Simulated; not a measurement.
## Molecular dynamics, with input and output: WCl2F4 (part 1 of 2)

System: WCl2F4.
Method: RHF/def2-SVP.

One setting was made poor on purpose. It belongs to a series of runs on one base structure; here: dynamics from the start. Figures and captions count atoms from 1; the log counts them from 0 in places.

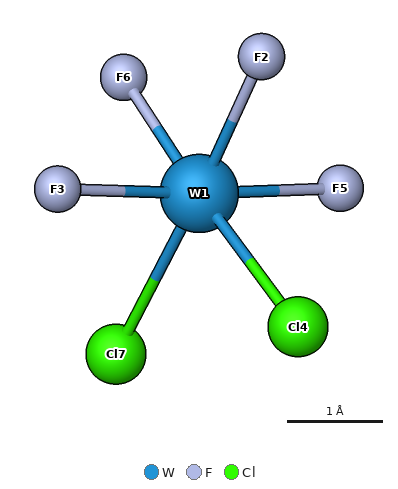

*The input geometry (ball-and-stick view, seen at a tilt; atoms are numbered from 1 in the order of the input). Sticks mark near contacts.*

Input
```yaml
crystal:
  periodic: [false, false, false]
  atoms:
    - { symbol: W, position_ang: [0.0, 0.043398, -0.043398] }
    - { symbol: F, position_ang: [0.0, -0.012999, 1.790056] }
    - { symbol: F, position_ang: [1.825496, 0.007794, -0.007794] }
    - { symbol: Cl, position_ang: [0.0, 2.315113, 0.031045] }
    - { symbol: F, position_ang: [-1.825496, 0.007794, -0.007794] }
    - { symbol: F, position_ang: [0.0, -1.790056, 0.012999] }
    - { symbol: Cl, position_ang: [0.0, -0.031045, -2.315113] }
basis:
  gaussian: { orbitals: def2-SVP }
hamiltonian:
  xc: hf
md:
  timestep: 8.0
  n_steps: 40
  ensemble: nve
  temperature: 300.0
  initial_velocities: maxwell_boltzmann
  seed: 825185
```

Machine: 4 threads of Arm Neoverse V1, 24 GiB of memory available, shared host.

Run as:
```bash
dft run input.yaml --threads 4 --pin off --max-ram 5120MiB --backend cpu --events-out ev --progress --plain --runs-dir out
```

The program's output
```
Engine: dft, aarch64-unknown-linux-gnu
Functional definition: HF
  exchange = exact_x
  correlation = 0
1251 factors; integrals over basis functions are off by at most 2.1e-4 eV
mean field evaluation 1: about -37614.0354 eV, gradient 7.4e1 eV
mean field evaluation 2: about -37614.2813 eV, gradient 7.5e1 eV
mean field evaluation 4: about -37624.9220 eV, gradient 5.2e0 eV
mean field evaluation 8: about -37625.0245 eV, gradient 8.3e-1 eV
mean field -37625.02688687 eV, -1382.6942349331 hartree, gradient 7.8e-5 eV, S^2 0.000000; 0 other end points of the search recorded, 0 dependent functions left out
the calculation of the forces begins
reference -37625.02688687 eV, -1382.6942349331 hartree; 42, 42 occupied and 82, 82 virtual orbitals, 1251 factors
md step     0: t =     0.00 fs  T =   300.0 K  F+E_penalty+E_count = -37625.02688687 eV  E_kin = 0.193890 eV  conserved = -37624.83299687 eV  (45 SCF iters)
these checks for a lower state are left out or cut short: starts, cluster_reference, orbital_swaps, neighbouring_geometries, increment
1251 factors; integrals over basis functions are off by at most 2.5e-4 eV
mean field evaluation 16: about -37624.3399 eV, gradient 6.0e1 eV
mean field -37624.91977393 eV, -1382.6902986054 hartree, gradient 2.2e-5 eV, S^2 0.000000; 0 other end points of the search recorded, 0 dependent functions left out
[... from here on the field's lines of each further geometry are left out, up to the last ...]
md step     1: t =     8.00 fs  T =   177.5 K  F+E_penalty+E_count = -37624.91977393 eV  E_kin = 0.114727 eV  conserved = -37624.80504705 eV  (42 SCF iters)
md step     2: t =    16.00 fs  T =   146.8 K  F+E_penalty+E_count = -37624.90923342 eV  E_kin = 0.094865 eV  conserved = -37624.81436849 eV  (43 SCF iters)
md step     3: t =    24.00 fs  T =   154.4 K  F+E_penalty+E_count = -37624.92142390 eV  E_kin = 0.099789 eV  conserved = -37624.82163472 eV  (42 SCF iters)
md step     4: t =    32.00 fs  T =    82.8 K  F+E_penalty+E_count = -37624.85502496 eV  E_kin = 0.053538 eV  conserved = -37624.80148691 eV  (43 SCF iters)
md step     5: t =    40.00 fs  T =   182.6 K  F+E_penalty+E_count = -37624.94344347 eV  E_kin = 0.118015 eV  conserved = -37624.82542841 eV  (42 SCF iters)
md step     6: t =    48.00 fs  T =   155.2 K  F+E_penalty+E_count = -37624.91894883 eV  E_kin = 0.100314 eV  conserved = -37624.81863468 eV  (41 SCF iters)
md step     7: t =    56.00 fs  T =    61.8 K  F+E_penalty+E_count = -37624.84499662 eV  E_kin = 0.039945 eV  conserved = -37624.80505138 eV  (42 SCF iters)
md step     8: t =    64.00 fs  T =   130.9 K  F+E_penalty+E_count = -37624.90424004 eV  E_kin = 0.084622 eV  conserved = -37624.81961762 eV  (43 SCF iters)
md step     9: t =    72.00 fs  T =   136.1 K  F+E_penalty+E_count = -37624.90485994 eV  E_kin = 0.087938 eV  conserved = -37624.81692201 eV  (43 SCF iters)
md step    10: t =    80.00 fs  T =   154.1 K  F+E_penalty+E_count = -37624.90837692 eV  E_kin = 0.099601 eV  conserved = -37624.80877544 eV  (42 SCF iters)
md step    11: t =    88.00 fs  T =   201.6 K  F+E_penalty+E_count = -37624.95857078 eV  E_kin = 0.130323 eV  conserved = -37624.82824800 eV  (43 SCF iters)
md step    12: t =    96.00 fs  T =    91.5 K  F+E_penalty+E_count = -37624.86341121 eV  E_kin = 0.059105 eV  conserved = -37624.80430592 eV  (44 SCF iters)
md step    13: t =   104.00 fs  T =   107.5 K  F+E_penalty+E_count = -37624.88276917 eV  E_kin = 0.069464 eV  conserved = -37624.81330494 eV  (42 SCF iters)
md step    14: t =   112.00 fs  T =   160.3 K  F+E_penalty+E_count = -37624.92542372 eV  E_kin = 0.103625 eV  conserved = -37624.82179823 eV  (44 SCF iters)
md step    15: t =   120.00 fs  T =   128.1 K  F+E_penalty+E_count = -37624.88785265 eV  E_kin = 0.082777 eV  conserved = -37624.80507545 eV  (43 SCF iters)
md step    16: t =   128.00 fs  T =   193.0 K  F+E_penalty+E_count = -37624.95008525 eV  E_kin = 0.124710 eV  conserved = -37624.82537565 eV  (42 SCF iters)
md step    17: t =   136.00 fs  T =   165.5 K  F+E_penalty+E_count = -37624.92192632 eV  E_kin = 0.106964 eV  conserved = -37624.81496207 eV  (41 SCF iters)
md step    18: t =   144.00 fs  T =   117.2 K  F+E_penalty+E_count = -37624.88258880 eV  E_kin = 0.075723 eV  conserved = -37624.80686552 eV  (43 SCF iters)
md step    19: t =   152.00 fs  T =   211.0 K  F+E_penalty+E_count = -37624.95587153 eV  E_kin = 0.136383 eV  conserved = -37624.81948815 eV  (42 SCF iters)
md step    20: t =   160.00 fs  T =   213.2 K  F+E_penalty+E_count = -37624.95983520 eV  E_kin = 0.137780 eV  conserved = -37624.82205511 eV  (42 SCF iters)
md step    21: t =   168.00 fs  T =   166.7 K  F+E_penalty+E_count = -37624.91426277 eV  E_kin = 0.107753 eV  conserved = -37624.80650955 eV  (69 SCF iters)
md step    22: t =   176.00 fs  T =   197.7 K  F+E_penalty+E_count = -37624.95259697 eV  E_kin = 0.127787 eV  conserved = -37624.82481000 eV  (42 SCF iters)
md step    23: t =   184.00 fs  T =    95.9 K  F+E_penalty+E_count = -37624.86948165 eV  E_kin = 0.061980 eV  conserved = -37624.80750149 eV  (43 SCF iters)
md step    24: t =   192.00 fs  T =    97.3 K  F+E_penalty+E_count = -37624.87173929 eV  E_kin = 0.062874 eV  conserved = -37624.80886565 eV  (43 SCF iters)
md step    25: t =   200.00 fs  T =   167.2 K  F+E_penalty+E_count = -37624.93548497 eV  E_kin = 0.108046 eV  conserved = -37624.82743854 eV  (42 SCF iters)
md step    26: t =   208.00 fs  T =    91.2 K  F+E_penalty+E_count = -37624.86028437 eV  E_kin = 0.058945 eV  conserved = -37624.80133888 eV  (42 SCF iters)
md step    27: t =   216.00 fs  T =   144.0 K  F+E_penalty+E_count = -37624.91675272 eV  E_kin = 0.093044 eV  conserved = -37624.82370886 eV  (42 SCF iters)
md step    28: t =   224.00 fs  T =   138.3 K  F+E_penalty+E_count = -37624.90627690 eV  E_kin = 0.089401 eV  conserved = -37624.81687622 eV  (43 SCF iters)
md step    29: t =   232.00 fs  T =    84.8 K  F+E_penalty+E_count = -37624.85967880 eV  E_kin = 0.054798 eV  conserved = -37624.80488108 eV  (44 SCF iters)
md step    30: t =   240.00 fs  T =   183.5 K  F+E_penalty+E_count = -37624.94006150 eV  E_kin = 0.118566 eV  conserved = -37624.82149536 eV  (42 SCF iters)
md step    31: t =   248.00 fs  T =   169.1 K  F+E_penalty+E_count = -37624.92829124 eV  E_kin = 0.109312 eV  conserved = -37624.81897886 eV  (42 SCF iters)
md step    32: t =   256.00 fs  T =   132.1 K  F+E_penalty+E_count = -37624.89244035 eV  E_kin = 0.085371 eV  conserved = -37624.80706917 eV  (43 SCF iters)
md step    33: t =   264.00 fs  T =   199.3 K  F+E_penalty+E_count = -37624.95327387 eV  E_kin = 0.128818 eV  conserved = -37624.82445544 eV  (43 SCF iters)
md step    34: t =   272.00 fs  T =   122.5 K  F+E_penalty+E_count = -37624.88924921 eV  E_kin = 0.079185 eV  conserved = -37624.81006465 eV  (43 SCF iters)
md step    35: t =   280.00 fs  T =   124.4 K  F+E_penalty+E_count = -37624.88798822 eV  E_kin = 0.080405 eV  conserved = -37624.80758368 eV  (44 SCF iters)
md step    36: t =   288.00 fs  T =   205.3 K  F+E_penalty+E_count = -37624.96093932 eV  E_kin = 0.132696 eV  conserved = -37624.82824362 eV  (42 SCF iters)
md step    37: t =   296.00 fs  T =   136.0 K  F+E_penalty+E_count = -37624.89163985 eV  E_kin = 0.087920 eV  conserved = -37624.80372014 eV  (41 SCF iters)
md step    38: t =   304.00 fs  T =   175.2 K  F+E_penalty+E_count = -37624.93226332 eV  E_kin = 0.113214 eV  conserved = -37624.81904901 eV  (42 SCF iters)
md step    39: t =   312.00 fs  T =   187.6 K  F+E_penalty+E_count = -37624.94179491 eV  E_kin = 0.121274 eV  conserved = -37624.82052118 eV  (42 SCF iters)
the calculation of the forces begins
reference -37624.87871953 eV, -1382.6887898839 hartree; 42, 42 occupied and 82, 82 virtual orbitals, 1251 factors
1251 factors; integrals over basis functions are off by at most 2.5e-4 eV
mean field evaluation 416: about -37624.8784 eV, gradient 2.3e-1 eV
mean field -37624.87871953 eV, -1382.6887898839 hartree, gradient 2.4e-5 eV, S^2 0.000000; 1 other end points of the search recorded, 0 dependent functions left out
the calculation of the forces begins
reference -37624.87871953 eV, -1382.6887898839 hartree; 42, 42 occupied and 82, 82 virtual orbitals, 1251 factors
md step    40: t =   320.00 fs  T =   115.9 K  F+E_penalty+E_count = -37624.87871953 eV  E_kin = 0.074908 eV  conserved = -37624.80381176 eV  (71 SCF iters)
```

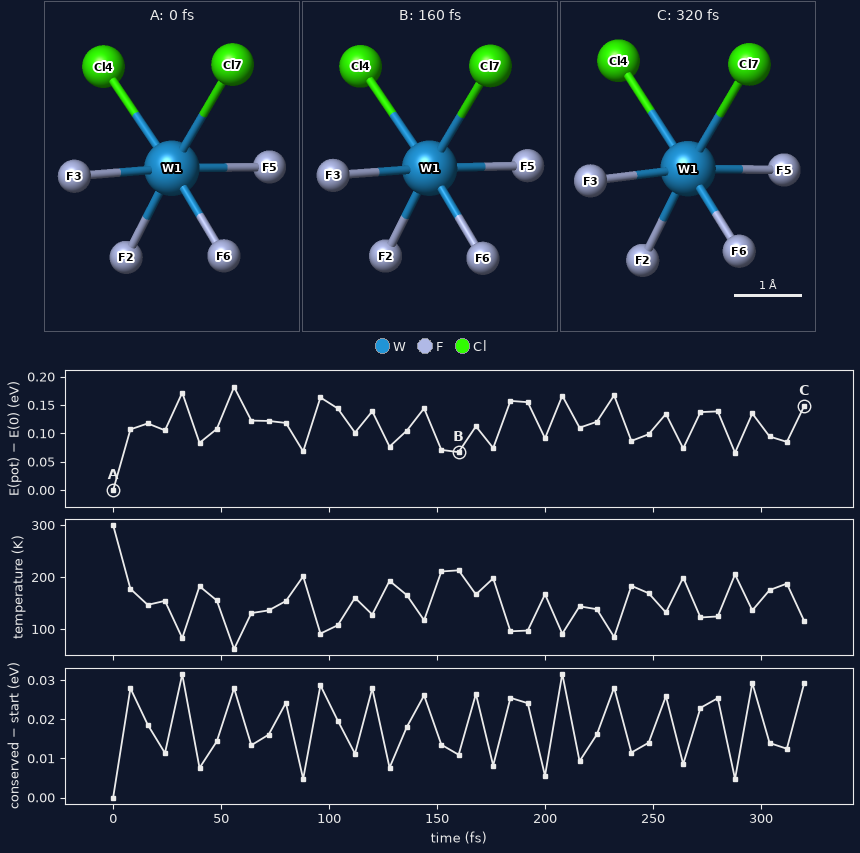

*Frames of the molecular dynamics (ball-and-stick, seen at a tilt) above the curves, on which the letters mark them.*

The trajectory kept here has 41 frames over 320 fs. The temperature starts at 300 K, ranges from 62 to 300 K and averages 150 K over the second half. The potential energy ends 0.148 eV above its first value. The conserved quantity stays within 0.032 eV. After an unweighted best fit of the last frame on the first, the root-mean-square displacement is 0.07 Å.

```
Total energy: -37624.87871953 eV, -1382.6887898839 hartree
Atom 0 at     0.000694     0.033903    -0.042393 Å, force     0.912260     1.909925     1.619168 eV/Å
Atom 1 at    -0.030528    -0.026647     1.844714 Å, force     0.023853     0.117899    -1.607331 eV/Å
Atom 2 at     1.817249    -0.033573     0.052711 Å, force     0.227562     0.176714    -0.040419 eV/Å
Atom 3 at     0.014702     2.377897    -0.029922 Å, force     0.020342    -1.124804     0.124226 eV/Å
Atom 4 at    -1.790130    -0.030358     0.016601 Å, force    -1.224603     0.028577     0.122741 eV/Å
Atom 5 at     0.036383    -1.765490    -0.062489 Å, force    -0.056430    -1.160468     0.147700 eV/Å
Atom 6 at    -0.035973    -0.007824    -2.293696 Å, force     0.097016     0.052156    -0.366085 eV/Å
Dipole moment:    -0.041510     0.045105    -0.310042 e Å
```

Trajectory as extended XYZ (Å, eV, eV/Å), 41 frames, from step=0 to step=40
```
7
Properties=species:S:1:pos:R:3:forces:R:3 step=0 time_fs=0.0 energy=-37625.02689 temperature=300.0
W     0.0000    0.0434   -0.0434    0.0000  -0.0025   0.0025
F     0.0000   -0.0130    1.7901    0.0000  -0.0005  -0.0015
F     1.8255    0.0078   -0.0078   -0.0040  -0.0028   0.0028
Cl    0.0000    2.3151    0.0310    0.0000   0.0044  -0.0027
F    -1.8255    0.0078   -0.0078    0.0040  -0.0028   0.0028
F     0.0000   -1.7901    0.0130    0.0000   0.0015   0.0005
Cl    0.0000   -0.0310   -2.3151    0.0000   0.0027  -0.0044
7
Properties=species:S:1:pos:R:3:forces:R:3 step=1 time_fs=8.0 energy=-37624.91977 temperature=177.5
W    -0.0034    0.0427   -0.0390   -0.9352   1.2240   0.5710
F    -0.0080   -0.0280    1.8387   -0.0062   0.1296  -1.3498
F     1.7847    0.0140   -0.0006    1.4813  -0.0368   0.0512
Cl    0.0263    2.3142    0.0144   -0.1153   0.0354   0.0536
F    -1.8187   -0.0229    0.0068   -0.3758   0.0944  -0.0195
F     0.0250   -1.7513    0.0008    0.0014  -1.4674   0.0161
Cl    0.0006   -0.0263   -2.3523   -0.0502   0.0209   0.6774
7
Properties=species:S:1:pos:R:3:forces:R:3 step=2 time_fs=16.0 energy=-37624.90923 temperature=146.8
W    -0.0100    0.0462   -0.0328   -0.3015   0.5721   0.2182
F    -0.0163   -0.0387    1.8434   -0.0098   0.1929  -1.4376
F     1.7921    0.0189    0.0082    0.8508  -0.0424   0.0455
Cl    0.0507    2.3140   -0.0012   -0.2081  -0.0296   0.0837
F    -1.8242   -0.0506    0.0207   -0.2311   0.1743  -0.0576
F     0.0501   -1.7602   -0.0109   -0.0094  -0.8900  -0.0329
Cl    0.0004   -0.0212   -2.3777   -0.0911   0.0226   1.1807
7
Properties=species:S:1:pos:R:3:forces:R:3 step=3 time_fs=24.0 energy=-37624.92142 temperature=154.4
W    -0.0176    0.0515   -0.0257    1.0208  -0.9716  -1.1965
F    -0.0249   -0.0432    1.8015   -0.0099   0.1557  -0.1134
F     1.8271    0.0225    0.0185   -0.7174  -0.0320   0.0096
Cl    0.0714    2.3132   -0.0155   -0.2697  -0.0877   0.1065
F    -1.8371   -0.0726    0.0328    0.1822   0.2434  -0.1104
F     0.0749   -1.7981   -0.0237   -0.0838   0.6823  -0.0545
Cl   -0.0014   -0.0157   -2.3825   -0.1222   0.0100   1.3587
7
Properties=species:S:1:pos:R:3:forces:R:3 step=4 time_fs=32.0 energy=-37624.85502 temperature=82.8
W    -0.0218    0.0536   -0.0228    1.4508  -1.4656  -2.8091
F    -0.0337   -0.0426    1.7558   -0.0136   0.0510   1.7818
F     1.8388    0.0251    0.0291   -1.1303  -0.0287  -0.0003
Cl    0.0874    2.3109   -0.0278   -0.3059   0.0097   0.1373
F    -1.8442   -0.0867    0.0413    0.2908   0.2698  -0.1418
F     0.0969   -1.8137   -0.0382   -0.1520   1.1786  -0.0167
Cl   -0.0054   -0.0100   -2.3636   -0.1397  -0.0147   1.0489
7
Properties=species:S:1:pos:R:3:forces:R:3 step=5 time_fs=40.0 energy=-37624.94344 temperature=182.6
W    -0.0211    0.0508   -0.0292    0.7727  -0.7856  -1.5859
F    -0.0431   -0.0404    1.7681   -0.0278   0.0772   1.1949
F     1.8138    0.0267    0.0397   -0.2171  -0.0337   0.0212
Cl    0.0981    2.3087   -0.0378   -0.3254   0.1666   0.1694
F    -1.8417   -0.0920    0.0452    0.1009   0.2445  -0.1323
F     0.1140   -1.7911   -0.0533   -0.1591   0.3632   0.0309
Cl   -0.0118   -0.0046   -2.3265   -0.1442  -0.0321   0.3016
7
Properties=species:S:1:pos:R:3:forces:R:3 step=6 time_fs=48.0 energy=-37624.91895 temperature=155.2
W    -0.0178    0.0454   -0.0410   -0.4309   0.5700   1.1799
F    -0.0533   -0.0356    1.8192   -0.0106   0.1352  -0.7517
F     1.7817    0.0273    0.0510    1.1435  -0.0223   0.0898
Cl    0.1031    2.3095   -0.0448   -0.3219   0.2497   0.1943
F    -1.8360   -0.0893    0.0448   -0.1298   0.1890  -0.0826
F     0.1260   -1.7567   -0.0674   -0.1169  -1.0868   0.0954
Cl   -0.0207    0.0003   -2.2841   -0.1334  -0.0347  -0.7251
7
Properties=species:S:1:pos:R:3:forces:R:3 step=7 time_fs=56.0 energy=-37624.84500 temperature=61.8
W    -0.0159    0.0418   -0.0488   -0.3239   0.8354   2.7233
F    -0.0639   -0.0265    1.8458    0.0147   0.1070  -1.6163
F     1.7868    0.0271    0.0652    0.9563  -0.0073   0.0674
Cl    0.1025    2.3146   -0.0484   -0.2929   0.1219   0.2019
F    -1.8346   -0.0805    0.0417   -0.1227   0.1382  -0.0448
F     0.1341   -1.7575   -0.0783   -0.1300  -1.1564   0.1641
Cl   -0.0319    0.0045   -2.2544   -0.1014  -0.0388  -1.4957
7
Properties=species:S:1:pos:R:3:forces:R:3 step=8 time_fs=64.0 energy=-37624.90424 temperature=130.9
W    -0.0152    0.0411   -0.0474    0.8573  -0.1976   2.2033
F    -0.0740   -0.0138    1.8199    0.0138   0.0243  -0.9904
F     1.8230    0.0266    0.0816   -0.4365  -0.0096  -0.0822
Cl    0.0968    2.3218   -0.0486   -0.2453  -0.1391   0.1834
F    -1.8371   -0.0673    0.0371    0.0743   0.0953  -0.0478
F     0.1380   -1.7960   -0.0840   -0.2162   0.2827   0.1968
Cl   -0.0449    0.0081   -2.2507   -0.0474  -0.0561  -1.4633
7
Properties=species:S:1:pos:R:3:forces:R:3 step=9 time_fs=72.0 energy=-37624.90486 temperature=136.1
W    -0.0115    0.0397   -0.0387    1.3537  -0.7382  -0.4375
F    -0.0836   -0.0004    1.7619   -0.0357  -0.0901   1.1477
F     1.8450    0.0259    0.0954   -1.0602  -0.0172  -0.1726
Cl    0.0868    2.3266   -0.0455   -0.1843  -0.2892   0.1437
F    -1.8372   -0.0509    0.0310    0.1636   0.0398  -0.0590
F     0.1349   -1.8253   -0.0832   -0.2502   1.1590   0.2051
Cl   -0.0587    0.0107   -2.2724    0.0132  -0.0641  -0.8274
7
Properties=species:S:1:pos:R:3:forces:R:3 step=10 time_fs=80.0 energy=-37624.90838 temperature=154.1
W    -0.0033    0.0358   -0.0314    0.6011  -0.2533  -2.2593
F    -0.0944    0.0101    1.7411   -0.0719  -0.1412   2.2468
F     1.8325    0.0246    0.1035   -0.4435  -0.0260  -0.1552
Cl    0.0737    2.3264   -0.0399   -0.1170  -0.2959   0.0934
F    -1.8320   -0.0332    0.0230    0.1412  -0.0223  -0.0510
F     0.1236   -1.8169   -0.0758   -0.1952   0.7980   0.1701
Cl   -0.0723    0.0122   -2.3087    0.0854  -0.0593  -0.0448
7
Properties=species:S:1:pos:R:3:forces:R:3 step=11 time_fs=88.0 energy=-37624.95857 temperature=201.6
W     0.0069    0.0310   -0.0317   -1.0323   1.0437  -0.7853
F    -0.1076    0.0160    1.7934    0.0807  -0.1269   0.0847
F     1.8056    0.0224    0.1066    0.8192  -0.0260  -0.0721
Cl    0.0585    2.3210   -0.0327   -0.0464  -0.2419   0.0485
F    -1.8222   -0.0163    0.0133    0.0904  -0.0758  -0.0167
F     0.1060   -1.7826   -0.0628   -0.0947  -0.5075   0.0937
Cl   -0.0844    0.0127   -2.3456    0.1831  -0.0656   0.6473
```

The run behind this (7 atoms in its input) needed 54 s of wall time on 4 threads of Arm Neoverse V1. The machine was shared with other jobs. The program was a development build.
